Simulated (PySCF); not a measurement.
## What a change does: NMR shielding calculation on C₇H₁₆N₂Si

System: C₇H₁₆N₂Si.
Method of run A: GIAO PBE0/pcSseg-1 NMR shielding, non-relativistic, IEF-PCM chloroform (PySCF 2.14.0).

The geometry comes from this level: PBE0-D3(BJ)/def2-SVP. Text and figures count atoms from 1; the logs count them from 0 in places.

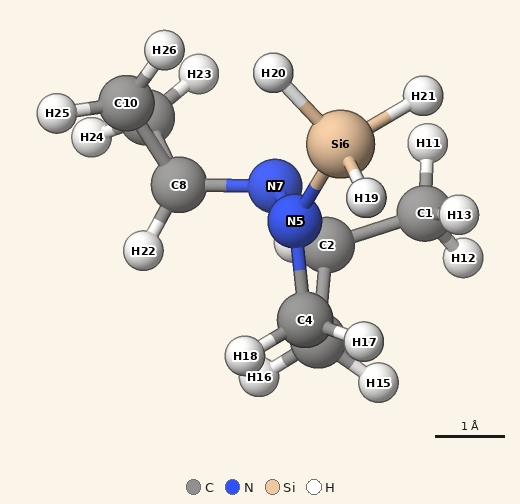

Fig. 1: The structure as given in the input (ball-and-stick view, seen at an oblique angle; atoms are numbered from 1 in the order of the input).

## Input, run A
```
{"job": {"kind": "nmr", "xc": "PBE0", "basis": "pcSseg-1", "solvent": "chloroform", "pop": true}, "charge": 0, "multiplicity": 1}
C      0.276721     2.012053     1.291435
C     -0.057889     1.370338    -0.044017
C      1.125945     1.401011    -1.033493
C      1.831124     0.050507    -0.797859
N      0.935515    -0.664118     0.107131
Si     1.320675    -1.629451     1.495062
N     -0.340713    -0.060954     0.115646
C     -1.203171    -0.589726    -0.903845
C     -2.677176    -0.478247    -0.665881
C     -1.996032    -1.812365    -0.574010
H     -0.559535     1.898177     1.995872
H      0.488935     3.084553     1.165400
H      1.164160     1.541601     1.742359
H     -0.952516     1.850948    -0.468128
H      1.788157     2.260709    -0.856640
H      0.764938     1.476233    -2.069602
H      2.826258     0.170405    -0.340383
H      1.979785    -0.487073    -1.751962
H      2.756770    -2.023205     1.349652
H      0.483914    -2.865910     1.560729
H      1.138615    -0.902536     2.794106
H     -0.855676    -0.493224    -1.944711
H     -2.981826    -0.007431     0.272207
H     -3.327841    -0.271674    -1.519180
H     -2.165393    -2.544336    -1.367315
H     -1.851303    -2.237057     0.421813
```

The first line tells a small driver script what to run in PySCF; the rest is the geometry in Å.

Command:
```bash
OMP_NUM_THREADS=1 python <driver script> task.json out
```

Hardware: 1 CPU thread, shared host.

## Output (run A)
```
coarse grid: 21272 points
cycle   1  E = -674.5665673174  dE =  1.231e+00  |g| = 4.309e-01  |ddm| = 4.543e+00
cycle   2  E = -674.5658103268  dE =  7.570e-04  |g| = 4.496e-01  |ddm| = 7.860e-01
cycle   3  E = -674.6147451993  dE = -4.893e-02  |g| = 6.292e-02  |ddm| = 4.112e-01
cycle   4  E = -674.6153086789  dE = -5.635e-04  |g| = 3.235e-02  |ddm| = 7.570e-02
cycle   5  E = -674.6155140598  dE = -2.054e-04  |g| = 7.319e-03  |ddm| = 3.324e-02
cycle   6  E = -674.6155249061  dE = -1.085e-05  |g| = 1.211e-03  |ddm| = 7.402e-03
cycle   7  E = -674.6155251853  dE = -2.792e-07  |g| = 4.682e-04  |ddm| = 1.409e-03
final grid: 198320 points
cycle   8  E = -674.6747430162  dE = -6.447e-05  |g| = 9.703e-03  |ddm| = 4.415e-02
cycle   9  E = -674.6747310922  dE =  1.192e-05  |g| = 1.203e-02  |ddm| = 2.232e-02
cycle  10  E = -674.6747674117  dE = -3.632e-05  |g| = 1.251e-03  |ddm| = 1.312e-02
cycle  11  E = -674.6747677229  dE = -3.112e-07  |g| = 3.437e-04  |ddm| = 1.440e-03
cycle  12  E = -674.6747677480  dE = -2.506e-08  |g| = 5.989e-05  |ddm| = 3.805e-04
cycle  13  E = -674.6747677486  dE = -6.303e-10  |g| = 2.398e-05  |ddm| = 8.278e-05
converged SCF energy = -674.6747677486

GIAO shielding tensors (ppm)
atom      isotropic    diamagn.    paramagn.     s11        s22        s33       span
  0 C      161.768     247.169     -85.401    134.183    166.119    185.001     50.818
  1 C      121.551     246.593    -125.042     97.371    107.960    159.323     61.952
  2 C      151.586     252.979    -101.393    117.118    161.162    176.477     59.359
  3 C      137.075     243.792    -106.717     96.702    138.147    176.375     79.673
  4 N      187.664     328.231    -140.567    103.372    162.851    296.769    193.397
  5 Si     401.496     881.132    -479.636    345.872    380.721    477.895    132.023
  6 N      124.809     320.658    -195.849     89.154    122.943    162.331     73.177
  7 C      147.631     244.091     -96.460    101.338    133.314    208.240    106.902
  8 C      178.020     256.102     -78.082    148.908    174.839    210.313     61.405
  9 C      175.978     255.019     -79.040    144.849    173.411    209.675     64.826
 10 H       30.286      30.685      -0.398     25.530     28.264     37.065     11.535
 11 H       30.469      29.330       1.139     25.699     27.756     37.952     12.253
 12 H       30.217      31.666      -1.449     25.608     30.110     34.934      9.326
 13 H       28.095      33.689      -5.594     23.675     28.367     32.243      8.568
 14 H       29.705      31.374      -1.669     25.339     27.225     36.550     11.211
 15 H       29.081      32.075      -2.994     25.312     26.068     35.863     10.551
 16 H       28.186      30.235      -2.049     23.058     26.649     34.851     11.794
 17 H       27.833      29.849      -2.016     22.799     25.610     35.091     12.292
 18 H       26.590      29.440      -2.849     22.989     24.540     32.243      9.254
 19 H       26.385      30.196      -3.811     21.743     25.564     31.849     10.106
 20 H       26.598      30.290      -3.693     22.042     25.796     31.956      9.914
 21 H       29.249      32.064      -2.815     21.812     29.967     35.968     14.155
 22 H       30.810      32.467      -1.656     25.337     28.962     38.131     12.794
 23 H       30.807      30.633       0.173     25.270     25.905     41.245     15.975
 24 H       30.757      30.544       0.213     25.211     25.975     41.083     15.872
 25 H       30.422      32.671      -2.249     24.950     28.422     37.896     12.946
```

The input of run B differs as follows (lines with − go, lines with + come):
```diff
-"solvent": "chloroform"
-"pop": true
+"solvent": "dimethylsulfoxide"
+"pop": false
```

Predict how the results change.

The total energy of run B is 0.9 kcal/mol lower: the change of the electrostatic solvation energy at this fixed geometry, without cavity or dispersion terms. The dipole moment goes from 2.38 to 2.64 D. Of all shieldings, the largest change is that of C10, by +0.3 ppm. The number of SCF iterations is the same.

## Output (run B)
```
coarse grid: 21272 points
cycle   1  E = -674.5686662296  dE =  1.229e+00  |g| = 4.285e-01  |ddm| = 4.542e+00
cycle   2  E = -674.5685004833  dE =  1.657e-04  |g| = 4.448e-01  |ddm| = 7.712e-01
cycle   3  E = -674.6162230991  dE = -4.772e-02  |g| = 6.211e-02  |ddm| = 3.979e-01
cycle   4  E = -674.6167715790  dE = -5.485e-04  |g| = 3.199e-02  |ddm| = 7.336e-02
cycle   5  E = -674.6169717722  dE = -2.002e-04  |g| = 7.072e-03  |ddm| = 3.185e-02
cycle   6  E = -674.6169818537  dE = -1.008e-05  |g| = 1.159e-03  |ddm| = 7.176e-03
cycle   7  E = -674.6169821061  dE = -2.524e-07  |g| = 4.619e-04  |ddm| = 1.353e-03
final grid: 198320 points
cycle   8  E = -674.6761942537  dE = -6.465e-05  |g| = 9.676e-03  |ddm| = 4.412e-02
cycle   9  E = -674.6761831075  dE =  1.115e-05  |g| = 1.190e-02  |ddm| = 2.207e-02
cycle  10  E = -674.6762185798  dE = -3.547e-05  |g| = 1.212e-03  |ddm| = 1.278e-02
cycle  11  E = -674.6762188688  dE = -2.890e-07  |g| = 3.407e-04  |ddm| = 1.371e-03
cycle  12  E = -674.6762188934  dE = -2.465e-08  |g| = 5.943e-05  |ddm| = 3.772e-04
cycle  13  E = -674.6762188941  dE = -6.271e-10  |g| = 2.319e-05  |ddm| = 8.180e-05
converged SCF energy = -674.6762188941

GIAO shielding tensors (ppm)
atom      isotropic    diamagn.    paramagn.     s11        s22        s33       span
  0 C      161.911     247.439     -85.528    134.200    166.294    185.239     51.039
  1 C      121.586     246.578    -124.991     97.384    107.936    159.439     62.055
  2 C      151.652     252.961    -101.309    117.065    161.241    176.651     59.586
  3 C      137.178     243.865    -106.687     96.786    138.247    176.501     79.715
  4 N      187.617     328.309    -140.692    103.509    162.481    296.862    193.353
  5 Si     401.565     881.150    -479.586    346.078    380.429    478.188    132.110
  6 N      124.756     320.780    -196.024     89.263    123.061    161.945     72.681
  7 C      147.770     244.188     -96.418    101.133    133.409    208.768    107.635
  8 C      178.232     256.227     -77.995    149.050    175.004    210.641     61.591
  9 C      176.298     255.332     -79.033    145.132    173.711    210.051     64.920
 10 H       30.351      30.780      -0.429     25.604     28.327     37.121     11.517
 11 H       30.400      29.289       1.111     25.608     27.672     37.920     12.313
 12 H       30.218      31.710      -1.493     25.619     30.102     34.932      9.313
 13 H       28.055      33.640      -5.586     23.627     28.310     32.227      8.600
 14 H       29.646      31.300      -1.654     25.260     27.148     36.530     11.270
 15 H       29.026      32.000      -2.974     25.255     25.995     35.828     10.573
 16 H       28.139      30.171      -2.032     23.010     26.590     34.818     11.808
 17 H       27.835      29.843      -2.009     22.780     25.618     35.105     12.325
 18 H       26.578      29.443      -2.865     22.973     24.526     32.235      9.261
 19 H       26.404      30.248      -3.844     21.764     25.579     31.870     10.107
 20 H       26.629      30.341      -3.712     22.064     25.832     31.992      9.928
 21 H       29.172      32.009      -2.837     21.744     29.872     35.900     14.156
 22 H       30.825      32.500      -1.674     25.348     28.962     38.167     12.819
 23 H       30.737      30.568       0.169     25.180     25.793     41.239     16.058
 24 H       30.726      30.499       0.227     25.160     25.909     41.109     15.948
 25 H       30.476      32.753      -2.277     25.012     28.457     37.959     12.948
```

## The two runs side by side

| quantity | run A | run B |
| --- | --- | --- |
| outcome | converged | converged |
| total energy (hartree) | −674.674768 | −674.676219 |
| HOMO (eV) | −6.00 | −6.02 |
| LUMO (eV) | 0.97 | 0.95 |
| dipole moment (D) | 2.38 | 2.64 |
| shielding of C1 (ppm) | 161.8 | 161.9 |
| shielding of C4 (ppm) | 137.1 | 137.2 |
| shielding of C8 (ppm) | 147.6 | 147.8 |
| shielding of C9 (ppm) | 178.0 | 178.2 |
| shielding of C10 (ppm) | 176.0 | 176.3 |
| shielding of H22 (ppm) | 29.2 | 29.2 |
| shielding of H24 (ppm) | 30.8 | 30.7 |
| SCF iterations | 13 | 13 |
| basis functions | 257 | 257 |
| wall time (shared host) | 81 s | 77 s |

Hardware used for the timed runs behind this: one thread of Arm Neoverse V1. The machines were shared with other jobs.
